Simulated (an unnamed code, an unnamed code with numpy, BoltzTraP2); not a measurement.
# Band extrema and thermoelectric coefficients of RbZnCl3 (invented, perovskite type), part 3 of 3

Wanted: the gap, valleys, effective masses and constant-relaxation-time transport of RbZnCl3 (invented, perovskite type).

unnamed code; DFT PBEsol, scalar-relativistic, plane waves, PAW.

So far, gap on the ground-state mesh (eV): step 2 (a first look on a coarse mesh) 1.08; step 3 (relaxation) 1.48; step 5 (tighter thresholds) 1.49; step 7 (effective masses) 1.49. Also electron density-of-states mass at 300 K (m_e): step 8 (Boltzmann transport at constant relaxation time) 0.221.

## (9) BoltzTraP2 (continued)

Resolved: 1.6 or more steps of the interpolation mesh to the thermal or Fermi wavevector, and some 400 points in the thermal shell; interpolated between the rows of .condtens and .halltens to the stated doping; x, y and z agree. Transport, by row:

```tsv
T (K)	doping (cm^-3, + holes)	mu - E_VBM (eV)	S x (uV/K)	sigma/tau x (1/(Ω m s))	kappa_e/tau x (W/(m K s))	R_H xyz, B along z (cm³/C)	resolved by the mesh
300	-1.00e21	2.672	-24.2	7.68e19	5.08e14	-0.00573	yes
300	-3.00e20	2.095	-16.9	2.60e19	2.06e14	-0.0217	no
300	-1.00e20	1.807	-40.9	9.96e18	7.57e13	-0.0644	no
300	-3.00e19	1.636	-68.1	3.23e18	2.53e13	-0.22	no
300	-1.00e19	1.556	-129.7	1.22e18	7.32e12	-0.609	no
300	-1.00e18	1.469	-303.6	1.28e17	6.85e11	-6.04	no
300	1.00e18	0.1633	781.7	1.49e16	8.30e10	4.73	yes
300	1.00e19	0.1037	583.5	1.49e17	8.35e11	0.473	yes
300	3.00e19	0.075	489.2	4.47e17	2.50e12	0.157	yes
300	1.00e20	0.0429	386.7	1.49e18	8.33e12	0.0471	yes
300	3.00e20	0.0117	295.1	4.49e18	2.48e13	0.0156	yes
300	1.00e21	-0.0284	198.7	1.52e19	8.22e13	0.00461	yes
600	-1.00e21	2.667	-22	7.30e19	1.03e15	-0.00609	yes
600	-3.00e20	2.091	-34.9	2.69e19	3.91e14	-0.0208	yes
600	-1.00e20	1.799	-67.9	1.01e19	1.39e14	-0.0629	no
600	-3.00e19	1.621	-126	3.32e18	4.14e13	-0.209	no
600	-1.00e19	1.524	-202	1.16e18	1.33e13	-0.619	yes
600	-1.00e18	1.386	-391.4	1.19e17	1.29e12	-6.15	yes
600	1.00e18	0.3834	851.1	1.54e16	1.32e11	4.49	yes
600	1.00e19	0.2642	652.8	1.54e17	1.34e12	0.449	yes
600	3.00e19	0.2072	558.2	4.60e17	4.01e12	0.15	yes
600	1.00e20	0.1442	454.5	1.54e18	1.34e13	0.0449	yes
600	3.00e20	0.0853	360	4.61e18	4.04e13	0.0149	yes
600	1.00e21	0.0157	256.6	1.54e19	1.37e14	0.00445	yes
900	-1.00e21	2.661	-29	7.20e19	1.56e15	-0.00619	yes
900	-3.00e20	2.084	-53.3	2.68e19	5.59e14	-0.0207	yes
900	-1.00e20	1.785	-97.6	9.99e18	1.96e14	-0.0628	yes
900	-3.00e19	1.593	-170	3.22e18	5.80e13	-0.209	no
900	-1.00e19	1.476	-253.3	1.11e18	1.90e13	-0.625	yes
900	-1.00e18	1.282	-446.2	1.13e17	1.88e12	-6.23	yes
900	1.00e18	0.6194	879.5	1.50e16	2.59e11	4.27	yes
900	1.00e19	0.4408	684.3	1.50e17	1.76e12	0.436	yes
900	3.00e19	0.3554	589.6	4.51e17	5.26e12	0.145	yes
900	1.00e20	0.2614	485.9	1.50e18	1.76e13	0.0435	yes
900	3.00e20	0.1742	391.1	4.51e18	5.29e13	0.0145	yes
900	1.00e21	0.074	287.1	1.50e19	1.79e14	0.00433	yes
```

Where its mesh resolves the carriers it lies within 16 µV/K of the own sums, in the mean over directions.

## (10) Transport again, with the gap or the interpolation changed

Another number of star functions tests whether the interpolation has settled.

This step: DFT PBEsol, scalar-relativistic, plane waves, PAW (unnamed code with numpy post-processing).

Numbers from this step:

| Property | Result |
| --- | --- |
| electron density-of-states mass at 300 K | 0.218 m_e, all valleys; rough where light |

Mean of the diagonal. Seebeck coefficient against n-type doping:

```tsv
n-type doping (cm^-3)	300 K (μV/K)	600 K (μV/K)	900 K (μV/K)
1.0e17	-495	-589	-638
1.0e18	-299	-391	-447
3.0e18	-211	-299	-354
1.0e19	-126	-203	-254
3.0e19	-69.7	-127	-171
1.0e20	-33.7	-66.8	-97
3.0e20	-17.8	-35.8	-53.4
1.0e21	-10	-	-
```

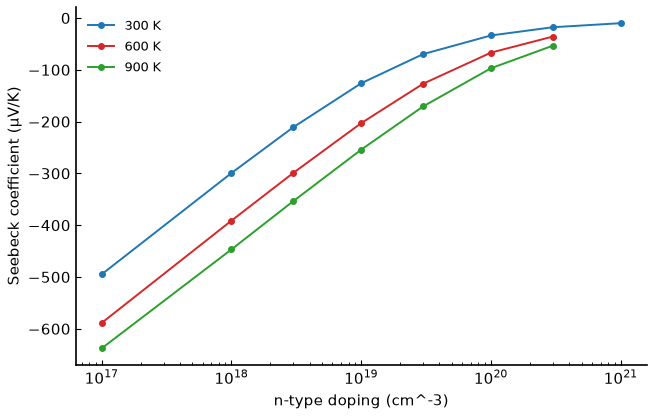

Seebeck coefficient, plotted against n-type doping.

Mean of the diagonal. Seebeck coefficient against p-type doping:

```tsv
p-type doping (cm^-3)	300 K (μV/K)	600 K (μV/K)	900 K (μV/K)
1.0e17	979	1050	819
1.0e18	780	852	880
3.0e18	686	757	788
1.0e19	582	653	684
3.0e19	488	558	590
1.0e20	385	455	486
3.0e20	294	360	391
1.0e21	198	257	287
```

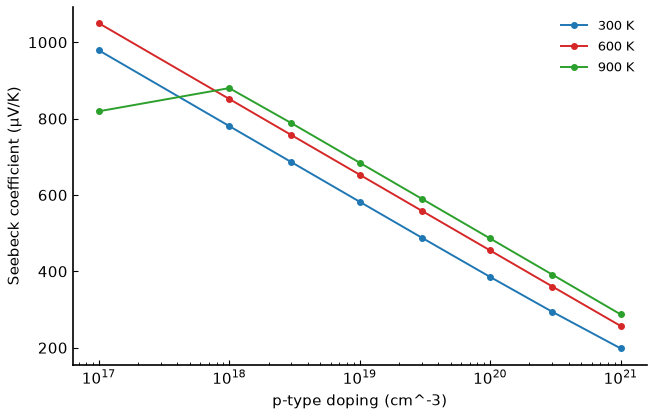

Seebeck coefficient, plotted against p-type doping.

Settings: bands on 10×10×10 points, 922 star functions (12 a point), sums on 90×90×90; no shift of the gap.

For p-type 1e18 cm⁻³ at 900 K the Seebeck coefficient goes from 880 to 880 µV/K.

## (11) Summary of results

```json
{"gap": "1.488 eV, indirect", "valence-band maximum": "R", "conduction-band minimum": "Γ", "electron masses (mₑ)": "0.221, 0.221, 0.221", "hole masses along [100], from the top branch down (mₑ)": "24.5, 0.776, 0.776", "hole masses along [111], from the top branch down (mₑ)": "1.97, 1.02, 1.02", "Seebeck coefficient at 300 K, p-type 1e19 cm⁻³ (x, y, z)": "582, 582, 582 µV/K"}
```

What this shows: RbZnCl3 (invented, perovskite type) has an indirect gap of 1.49 eV at this level, from R to Γ, with conductivity masses of 0.22 mₑ (from the curvature) for electrons and 1.9 mₑ (thermal average) for holes. The conduction valley is nearly isotropic. The valence top is 3-fold degenerate, so holes have several branches whose masses depend on direction. Spin–orbit coupling, left out here, would split a branch off, which lowers the hole density of states and the p-type Seebeck coefficient. At 1e20 cm⁻³ and 300 K the power factor over τ is larger for holes, by a factor of 19; equal relaxation times are assumed, which favours heavy bands. BoltzTraP2 and the finer own interpolation differ by 0 µV/K in the median over 26 shared points, 16 at most. Between 1e17 and 1e18 cm⁻³ the Seebeck coefficient of holes falls by 198 µV/K, the (k/e) ln 10 = 198 µV/K a decade of a non-degenerate gas. Semilocal functionals usually give gaps that are too small, and light masses that are too light along with them. Spin–orbit coupling is left out, which can shift and split bands of the heavier elements. The structure was built on a prototype and is not known to exist; its stability against other structures was not tested.

Measured cost of this study's runs, whether or not they are used above (PBEsol, RbZnCl3, 5 atoms), all on 4 threads of Intel Xeon Platinum 8259CL at 2.50GHz (Skylake/Cascade Lake), shared host:

| program | run | k-mesh | cutoff | dense mesh | wall time |
| --- | --- | --- | --- | --- | --- |
| unnamed code | cell relaxation | 6×6×6 | 420 eV | – | 6.8 s |
| unnamed code | SCF, dense-mesh levels and bands, from a saved state | 6×6×6 | 420 eV | 10×10×10 | 5.3 s |
| BoltzTraP2 | BoltzTraP2 interpolation and integration | – | – | 10×10×10 | 8.1 s |

[Launcher and loader lines and one remark on files are left out of these logs.]

[Logs are printed without paths, hosts, clocks, repeated set-up lines and the standing remarks that a program may print on its own settings, such as how far it seeks lower states.]

[Hosts, paths, dates, database ids (printed as entryN), source tags and the programs' standing remarks are cut or masked in the printed files.]
